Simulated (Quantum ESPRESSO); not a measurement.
## Cd2SeS (invented, CuAu-ordered zincblende type): deformation potentials from strained cells

What does a small strain do to the gap and valleys of Cd2SeS (invented, CuAu-ordered zincblende type)? The cell was relaxed beforehand at this level; its volume lies 3.3 % over that of the starting entry.

Main program and level: Quantum ESPRESSO 7.5; DFT PBE, scalar-relativistic, plane waves, GBRV ultrasoft pseudopotentials.

## Step 1: Starting point

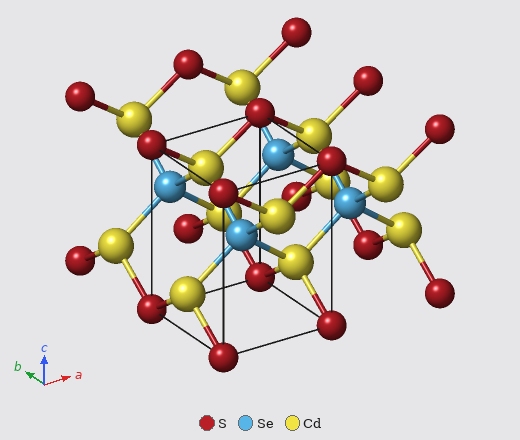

The cell as given, from a free direction (sulfur red, selenium blue, cadmium yellow). 2×2×1 cells are drawn. Some periodic images of atoms are drawn too.

## Step 2: Ground state

The self-consistent density of the unstrained cell, on which its band runs build.

Input file scf.in:

```
&CONTROL
  calculation = 'scf'
  prefix      = 'x'
  outdir      = './tmp'
  pseudo_dir  = './pseudo'
  tprnfor     = .true.
  tstress     = .true.
/
&SYSTEM
  ibrav       = 0
  nat         = 4
  ntyp        = 3
  ecutwfc     = 40.0
  ecutrho     = 240.0
  occupations = 'fixed'
  nbnd        = 20
/
&ELECTRONS
  conv_thr         = 1.0d-12
  mixing_beta      = 0.7
  electron_maxstep = 100
/
ATOMIC_SPECIES
 S      32.0600  S.upf
 Se     78.9710  Se.upf
 Cd    112.4140  Cd.upf
CELL_PARAMETERS angstrom
     4.284436359    0.000000000    0.000000000
     0.000000000    4.284436359    0.000000000
     0.000000000    0.000000000    6.058352114
ATOMIC_POSITIONS crystal
 S      0.000000000   0.000000000   0.000000000
 Se     0.500000000   0.500000000   0.500000000
 Cd     0.000000000   0.500000000   0.238028910
 Cd     0.500000000   0.000000000   0.761971090
K_POINTS automatic
 6 6 4 0 0 0
```

The run is started by

```
$ OMP_NUM_THREADS=1 mpirun -n 4 pw.x -nk 4 -in scf.in > scf.out
```

Log:

```text
Program PWSCF v.7.5

     This program is part of the open-source Quantum ESPRESSO suite
     for quantum simulation of materials; please cite
         "P. Giannozzi et al., J. Phys.:Condens. Matter 21 395502 (2009);
         "P. Giannozzi et al., J. Phys.:Condens. Matter 29 465901 (2017);
         "P. Giannozzi et al., J. Chem. Phys. 152 154105 (2020);
     in publications or presentations arising from this work. More details at

     Message from routine setup:
[...]
Computing stress (Cartesian axis) and pressure

     negative rho (up, down):  4.399E-02 0.000E+00
          total   stress  (Ry/bohr**3)                   (kbar)     P=        0.85
   0.00000589   0.00000000   0.00000000            0.87        0.00        0.00
   0.00000000   0.00000589   0.00000000            0.00        0.87        0.00
   0.00000000   0.00000000   0.00000551            0.00        0.00        0.81

     Writing all to output data dir ./tmp/x.save/ :
     XML data file, charge density, pseudopotentials, collected wavefunctions

   JOB DONE.
[key lines of the parts left out:]
!    total energy              =    -297.33278651 Ry
convergence has been achieved in  13 iterations
```

Run time: 32 s. Hardware: 4 MPI ranks of Arm Neoverse N1, shared host; peak memory 0.12 GiB.

Numbers from this step:

```
free energy                  : -4045.4186 eV
energy per atom              : -1011.3547 eV
volume per atom              : 27.80 Å³
pressure                     : 0.085 GPa
gap on the ground-state mesh : 0.6842 eV
```

At this level the gap is 0.68 eV on the k-mesh of the self-consistent run, which can miss the band edges.

## Step 3: Curvature at the band edges

The curvature is taken from levels at small steps around each extremum, in 13 directions and at two step lengths.

Input file bands.in:

```
&CONTROL
  verbosity = 'high'
  calculation = 'bands'
  prefix      = 'x'
  outdir      = './tmp'
  pseudo_dir  = './pseudo'
/
&SYSTEM
  nbnd = 28
  ibrav       = 0
  nat         = 4
  ntyp        = 3
  ecutwfc     = 40.0
  ecutrho     = 240.0
  occupations = 'fixed'
/
&ELECTRONS
  diago_full_acc = .true.
  diago_thr_init = 1.0d-9
  conv_thr         = 1.0d-12
  mixing_beta      = 0.7
  electron_maxstep = 100
/
ATOMIC_SPECIES
 S      32.0600  S.upf
 Se     78.9710  Se.upf
 Cd    112.4140  Cd.upf
CELL_PARAMETERS angstrom
     4.284436359    0.000000000    0.000000000
     0.000000000    4.284436359    0.000000000
     0.000000000    0.000000000    6.058352114
ATOMIC_POSITIONS crystal
 S      0.000000000   0.000000000   0.000000000
 Se     0.500000000   0.500000000   0.500000000
 Cd     0.000000000   0.500000000   0.238028910
 Cd     0.500000000   0.000000000   0.761971090
K_POINTS crystal
 159
   0.000000000  0.000000000  0.000000000 1
   0.005455114  0.000000000  0.000000000 1
   0.000000000  0.005455114  0.000000000 1
   0.000000000  0.000000000  0.007713733 1
   0.003857348  0.003857348  0.000000000 1
   0.003857348 -0.003857348  0.000000000 1
   0.003857348  0.000000000  0.005454433 1
   0.003857348  0.000000000 -0.005454433 1
      [... 151 more points cut here ...]
```

The run is started by

```
$ OMP_NUM_THREADS=1 mpirun -n 4 pw.x -nk 4 -in bands.in > bands.out
```

Log:

```text
[banner, memory and clock lines left out]
Program PWSCF v.7.5

     Atomic positions and unit cell read from directory:
     ./tmp/x.save/

     Message from routine setup:
     using ibrav=0 with symmetry is DISCOURAGED, use correct ibrav instead

     G-vector sticks info

     bravais-lattice index     =            0
     lattice parameter (alat)  =       8.0964  a.u.
     unit-cell volume          =     750.4789 (a.u.)^3
     number of atoms/cell      =            4
     number of atomic types    =            3
     number of electrons       =        36.00
[...]
13.7878  14.9829  14.9835  15.1399

          k = 0.0000 0.0055 0.0000 (  3227 PWs)   bands (ev):

[...]
13.7878  14.9829  14.9835  15.1399

          k = 0.0000 0.0000 0.0055 (  3227 PWs)   bands (ev):

[...]
13.7875  14.9832  14.9832  15.1399

     [... levels at further points cut ...]
          k = 0.0315-0.5315-0.3851 (  3193 PWs)   bands (ev):

[...]
-2.4042  -2.4022  -2.1807  -2.1015   0.6644   0.8708   3.8744   4.0917
     4.1764   4.4063   7.4239   7.6296  11.3600  11.4599  11.6187  11.6553
    11.8988  12.4553  15.1358  15.3606

     XML data file, pseudopotentials, collected wavefunctions
```

The job ended after 98 s (4 MPI ranks; peak memory 0.09 GiB).

Numbers from this step:

* gap: 0.6842 eV
* least direct gap at the extrema: 0.6842 eV

Principal masses from central differences at 0.008 and 0.03 1/Å; none where several bands meet, where no mass tensor could be fitted or where the gap at the point is too small for a parabola; 0.04 and 0.08 1/Å away from Γ, extrapolated to zero step, since the plane-wave count jumps with k. Band extrema:

| band | point | k1 | k2 | k3 | valleys in the zone | degeneracy | E - E_VBM (eV) | direct gap there (eV) | m1 (m_e) | m2 (m_e) | m3 (m_e) | DOS mass of one valley (m_e) | conductivity mass (m_e) | non-parabolicity (1/eV) |
| --- | --- | --- | --- | --- | --- | --- | --- | --- | --- | --- | --- | --- | --- | --- |
| conduction | Γ | 0 | 0 | 0 | 1 | 1 | 0.6842 | 0.6842 | 0.0774 | 0.0774 | 0.0802 | 0.0783 | 0.0783 | 1.4 |
| valence | Γ | 0 | 0 | 0 | 1 | 2 | 0 | 0.6842 | - | - | - | - | - | - |
| valence | R | 0 | -0.5 | 0.5 | 2 | 1 | -0.4557 | 2.919 | 0.227 | 2.98 | 18 | 2.3 | 0.627 | - |

The refined gap is 0.684 eV, within a few meV of the value on the ground-state mesh.

## Step 4: Ground state of the strained cell: uniform, +1 %

Uniform scaling of the cell gives the volume potentials and the stiffness against it.

The cell differs from the one that the last finished run ended in (a 4.284 → 4.327 Å, b 4.284 → 4.327 Å, c 6.058 → 6.119 Å).

Input file relax.in:

```
&CONTROL
  calculation   = 'relax'
  prefix        = 'x'
  outdir        = './tmp'
  pseudo_dir    = './pseudo'
  tprnfor       = .true.
  tstress       = .true.
  forc_conv_thr = 1.5d-04
  etot_conv_thr = 1.0d-06
  nstep         = 40
/
&SYSTEM
  ibrav       = 0
  nat         = 4
  ntyp        = 3
  ecutwfc     = 40.0
  ecutrho     = 240.0
  occupations = 'fixed'
  nbnd        = 20
/
&ELECTRONS
  conv_thr         = 1.0d-10
  mixing_beta      = 0.7
  electron_maxstep = 100
/
&IONS
/
ATOMIC_SPECIES
 S      32.0600  S.upf
 Se     78.9710  Se.upf
 Cd    112.4140  Cd.upf
CELL_PARAMETERS angstrom
     4.327280723    0.000000000    0.000000000
     0.000000000    4.327280723    0.000000000
     0.000000000    0.000000000    6.118935635
ATOMIC_POSITIONS crystal
 S      0.000000000   0.000000000   0.000000000
 Se     0.500000000   0.500000000   0.500000000
 Cd     0.000000000   0.500000000   0.238028910
 Cd     0.500000000   0.000000000   0.761971090
K_POINTS automatic
 4 4 4 0 0 0
```

The run is started by

```
$ OMP_NUM_THREADS=1 mpirun -n 4 pw.x -nk 4 -in relax.in > relax.out
```

Log:

```text
[banner, memory and clock lines left out]
Program PWSCF v.7.5

     Message from routine setup:
     using ibrav=0 with symmetry is DISCOURAGED, use correct ibrav instead

     G-vector sticks info

     bravais-lattice index     =            0
     lattice parameter (alat)  =       8.1774  a.u.
     unit-cell volume          =     773.2192 (a.u.)^3
     number of atoms/cell      =            4
     number of atomic types    =            3
     number of electrons       =        36.00
[...]
bfgs converged in   5 scf cycles and   4 bfgs steps
     (criteria: energy <  1.0E-06 Ry, force <  1.5E-04 Ry/Bohr)

     End of BFGS Geometry Optimization

     Final energy             =    -297.3303218805 Ry

     File ./tmp/x.bfgs deleted, as requested
Begin final coordinates

ATOMIC_POSITIONS (crystal)
[...]
Cd               0.0000000000        0.5000000000        0.2382839366
Cd               0.5000000000        0.0000000000        0.7617160634
End final coordinates

     XML data file, charge density, pseudopotentials, collected wavefunctions
[key lines of the parts left out:]
!    total energy              =    -297.33032188 Ry
convergence has been achieved in   6 iterations
```

Run time: 65 s. Hardware: 4 MPI ranks; peak memory 0.15 GiB; 4.3 min of CPU time.

No atom moved by 0.005 Å in the relaxation.

A gap read on the k-mesh alone can miss the band edges.

## Step 5: Strained cell: uniform, +1 %

The levels at the band extrema in this cell.

Input file bands.in:

```
&CONTROL
  verbosity = 'high'
  calculation   = 'bands'
  prefix        = 'x'
  outdir        = './tmp'
  pseudo_dir    = './pseudo'
/
&SYSTEM
  nbnd = 26
  ibrav       = 0
  nat         = 4
  ntyp        = 3
  ecutwfc     = 40.0
  ecutrho     = 240.0
  occupations = 'fixed'
/
&ELECTRONS
  diago_full_acc = .true.
  diago_thr_init = 1.0d-9
  conv_thr         = 1.0d-10
  mixing_beta      = 0.7
  electron_maxstep = 100
/
ATOMIC_SPECIES
 S      32.0600  S.upf
 Se     78.9710  Se.upf
 Cd    112.4140  Cd.upf
CELL_PARAMETERS angstrom
     4.327280723    0.000000000    0.000000000
     0.000000000    4.327280723    0.000000000
     0.000000000    0.000000000    6.118935635
ATOMIC_POSITIONS crystal
 S      0.000000000   0.000000000   0.000000000
 Se     0.500000000   0.500000000   0.500000000
 Cd     0.000000000   0.500000000   0.238283937
 Cd     0.500000000   0.000000000   0.761716063
K_POINTS crystal
 2
   0.000000000  0.000000000  0.000000000 1
   0.000000000  0.000000000  0.000000000 1
```

The run is started by

```
$ OMP_NUM_THREADS=1 mpirun -n 4 pw.x -nk 4 -in bands.in > bands.out
```

Log:

```text
[banner, memory and clock lines left out]
Program PWSCF v.7.5

     Atomic positions and unit cell read from directory:
     ./tmp/x.save/

     Message from routine setup:
     using ibrav=0 with symmetry is DISCOURAGED, use correct ibrav instead

     Message from routine divide_et_impera:
     suboptimal parallelization: some nodes have no k-points

     G-vector sticks info

     bravais-lattice index     =            0
     lattice parameter (alat)  =       8.1774  a.u.
     unit-cell volume          =     773.2192 (a.u.)^3
     number of atoms/cell      =            4
[...]
k = 0.0000 0.0000 0.0000 (  3299 PWs)   bands (ev):

    -7.5409  -7.0908  -3.0618  -3.0618  -3.0593  -2.8882  -2.8214  -2.8214
    -2.7296  -2.7276  -2.6689  -2.3900   0.8322   2.8666   2.8666   4.5113
     4.5597   4.5597   5.1771   7.9961   8.4382  10.7267  10.7267  10.7338
    13.3285  14.4691

          k = 0.0000 0.0000 0.0000 (  3299 PWs)   bands (ev):

    -7.5409  -7.0908  -3.0618  -3.0618  -3.0593  -2.8882  -2.8214  -2.8214
    -2.7296  -2.7276  -2.6689  -2.3900   0.8322   2.8666   2.8666   4.5113
     4.5597   4.5597   5.1771   7.9961   8.4382  10.7267  10.7267  10.7338
    13.3285  14.4691

     XML data file, pseudopotentials, collected wavefunctions
```

The job ended after 4.3 s (4 MPI ranks; peak memory 0.15 GiB; 17 s of CPU time).

From the highest filled level of the list; bands 1 to 18 are filled. Levels at the listed points:

| k1 | k2 | k3 | band 16 (eV) | band 17 (eV) | band 18 (eV) | band 19 (eV) | band 20 (eV) | band 21 (eV) |
| --- | --- | --- | --- | --- | --- | --- | --- | --- |
| 0 | 0 | 0 | -0.0485 | 0 | 0 | 0.6174 | 3.436 | 3.878 |
| 0 | 0 | 0 | -0.0485 | 0 | 0 | 0.6174 | 3.436 | 3.878 |

## Step 6: Ground state of the strained cell: uniform, -1 %

The same strain reversed: the difference of the two runs gives the linear term.

The cell differs from the one that the last finished run ended in (a 4.327 → 4.242 Å, b 4.327 → 4.242 Å, c 6.119 → 5.998 Å).

Edit relax.in of step 4 so:

```diff
@@ -32,5 +32,5 @@
 CELL_PARAMETERS angstrom
-     4.327280723    0.000000000    0.000000000
-     0.000000000    4.327280723    0.000000000
-     0.000000000    0.000000000    6.118935635
+     4.241591995    0.000000000    0.000000000
+     0.000000000    4.241591995    0.000000000
+     0.000000000    0.000000000    5.997768593
 ATOMIC_POSITIONS crystal
```

The run is started by

```
$ OMP_NUM_THREADS=1 mpirun -n 4 pw.x -nk 4 -in relax.in > relax.out
```

Log:

```text
[banner, memory and clock lines left out]
Program PWSCF v.7.5

     Message from routine setup:
     using ibrav=0 with symmetry is DISCOURAGED, use correct ibrav instead

     G-vector sticks info

     bravais-lattice index     =            0
     lattice parameter (alat)  =       8.0154  a.u.
     unit-cell volume          =     728.1890 (a.u.)^3
     number of atoms/cell      =            4
     number of atomic types    =            3
     number of electrons       =        36.00
[...]
bfgs converged in   4 scf cycles and   3 bfgs steps
     (criteria: energy <  1.0E-06 Ry, force <  1.5E-04 Ry/Bohr)

     End of BFGS Geometry Optimization

     Final energy             =    -297.3292653989 Ry

     File ./tmp/x.bfgs deleted, as requested
Begin final coordinates

ATOMIC_POSITIONS (crystal)
[...]
Cd               0.0000000000        0.5000000000        0.2378964172
Cd               0.5000000000        0.0000000000        0.7621035828
End final coordinates

     XML data file, charge density, pseudopotentials, collected wavefunctions
[key lines of the parts left out:]
!    total energy              =    -297.32926540 Ry
convergence has been achieved in   6 iterations
```

Wall time 50 s (4 MPI ranks); peak memory 0.15 GiB.

No atom moved by 0.005 Å in the relaxation.

## Step 7: Strained cell: uniform, -1 %

Edit bands.in of step 5 so:

```diff
@@ -28,5 +28,5 @@
 CELL_PARAMETERS angstrom
-     4.327280723    0.000000000    0.000000000
-     0.000000000    4.327280723    0.000000000
-     0.000000000    0.000000000    6.118935635
+     4.241591995    0.000000000    0.000000000
+     0.000000000    4.241591995    0.000000000
+     0.000000000    0.000000000    5.997768593
 ATOMIC_POSITIONS crystal
@@ -34,4 +34,4 @@
  Se     0.500000000   0.500000000   0.500000000
- Cd     0.000000000   0.500000000   0.238283937
- Cd     0.500000000   0.000000000   0.761716063
+ Cd     0.000000000   0.500000000   0.237896417
+ Cd     0.500000000   0.000000000   0.762103583
 K_POINTS crystal
```

The run is started by

```
$ OMP_NUM_THREADS=1 mpirun -n 4 pw.x -nk 4 -in bands.in > bands.out
```

Log:

```text
[banner, memory and clock lines left out]
Program PWSCF v.7.5

     Atomic positions and unit cell read from directory:
     ./tmp/x.save/

     Message from routine setup:
     using ibrav=0 with symmetry is DISCOURAGED, use correct ibrav instead

     Message from routine divide_et_impera:
     suboptimal parallelization: some nodes have no k-points

     G-vector sticks info

     bravais-lattice index     =            0
     lattice parameter (alat)  =       8.0154  a.u.
     unit-cell volume          =     728.1890 (a.u.)^3
     number of atoms/cell      =            4
[...]
k = 0.0000 0.0000 0.0000 (  3059 PWs)   bands (ev):

    -7.1509  -6.6407  -2.5298  -2.5298  -2.5270  -2.3353  -2.2409  -2.2409
    -2.1308  -2.1291  -2.0586  -1.7398   1.2854   3.3820   3.3820   5.2209
     5.2711   5.2711   6.0112   8.6135   9.2376  11.4432  11.4432  11.4534
    14.2847  15.5274

          k = 0.0000 0.0000 0.0000 (  3059 PWs)   bands (ev):

    -7.1509  -6.6407  -2.5298  -2.5298  -2.5270  -2.3353  -2.2409  -2.2409
    -2.1308  -2.1291  -2.0586  -1.7398   1.2854   3.3820   3.3820   5.2209
     5.2711   5.2711   6.0112   8.6135   9.2376  11.4432  11.4432  11.4534
    14.2847  15.5274

     XML data file, pseudopotentials, collected wavefunctions
```

Wall time 4.3 s (4 MPI ranks); peak memory 0.15 GiB; 17 s of CPU time.

From the highest filled level of the list; bands 1 to 18 are filled. Levels at the listed points:

| k1 | k2 | k3 | band 16 (eV) | band 17 (eV) | band 18 (eV) | band 19 (eV) | band 20 (eV) | band 21 (eV) |
| --- | --- | --- | --- | --- | --- | --- | --- | --- |
| 0 | 0 | 0 | -0.0502 | 0 | 0 | 0.7402 | 3.342 | 3.966 |
| 0 | 0 | 0 | -0.0502 | 0 | 0 | 0.7402 | 3.342 | 3.966 |

## Step 8: Ground state of the strained cell: along x, +1 %

A stretch along x gives the potentials and stresses for that axis.

The cell differs from the one that the last finished run ended in (a 4.242 → 4.327 Å, b 4.242 → 4.284 Å, c 5.998 → 6.058 Å).

Edit relax.in of step 6 so:

```diff
@@ -32,5 +32,5 @@
 CELL_PARAMETERS angstrom
-     4.241591995    0.000000000    0.000000000
-     0.000000000    4.241591995    0.000000000
-     0.000000000    0.000000000    5.997768593
+     4.327280723    0.000000000    0.000000000
+     0.000000000    4.284436359    0.000000000
+     0.000000000    0.000000000    6.058352114
 ATOMIC_POSITIONS crystal
```

The run is started by

```
$ OMP_NUM_THREADS=1 mpirun -n 4 pw.x -nk 4 -in relax.in > relax.out
```

Log:

```text
[banner, memory and clock lines left out]
Program PWSCF v.7.5

     Message from routine setup:
     using ibrav=0 with symmetry is DISCOURAGED, use correct ibrav instead

     G-vector sticks info

     bravais-lattice index     =            0
     lattice parameter (alat)  =       8.1774  a.u.
     unit-cell volume          =     757.9837 (a.u.)^3
     number of atoms/cell      =            4
     number of atomic types    =            3
     number of electrons       =        36.00
[...]
bfgs converged in   6 scf cycles and   5 bfgs steps
     (criteria: energy <  1.0E-06 Ry, force <  1.5E-04 Ry/Bohr)

     End of BFGS Geometry Optimization

     Final energy             =    -297.3309441991 Ry

     File ./tmp/x.bfgs deleted, as requested
Begin final coordinates

ATOMIC_POSITIONS (crystal)
[...]
Cd               0.0000000000        0.5000000000        0.2390703839
Cd               0.5000000000        0.0000000000        0.7628989103
End final coordinates

     XML data file, charge density, pseudopotentials, collected wavefunctions
[key lines of the parts left out:]
!    total energy              =    -297.33094420 Ry
convergence has been achieved in   5 iterations
```

It took 1.8 min on 4 MPI ranks; peak memory 0.15 GiB; 7 min of CPU time.

Relaxation path:

| step | energy less that of the first step (eV) | largest force (eV/Å) |
| --- | --- | --- |
| 1 | 0.0000 | 0.0532 |
| 2 | -0.0002 | 0.0433 |
| 3 | -0.0003 | 0.0332 |
| 4 | -0.0005 | 0.0185 |
| 5 | -0.0006 | 0.0022 |
| 6 | -0.0006 | 0.0018 |

The relaxed structure:

```xyz
4
Lattice="4.3273 0.0000 0.0000 0.0000 4.2844 0.0000 0.0000 0.0000 6.0584" Properties=species:S:1:pos:R:3 pbc="T T T"
S     0.0000    0.0000   -0.0057
Se    2.1636    2.1422    3.0229
Cd    0.0000    2.1422    1.4484
Cd    2.1636    0.0000    4.6219
```

First to last step the energy falls by 0.001 eV; the largest move, 0.006 Å, is that of Cd3 and 1 other atom alike.

(Continued in part 2 of 2.)

[Launcher and loader lines and one remark on files are left out of these logs.]

[Logs are printed without paths, hosts, clocks, repeated set-up lines and the standing remarks that a program may print on its own settings, such as how far it seeks lower states.]

[Hosts, paths, dates, database ids (printed as entryN), source tags and the programs' standing remarks are cut or masked in the printed files.]
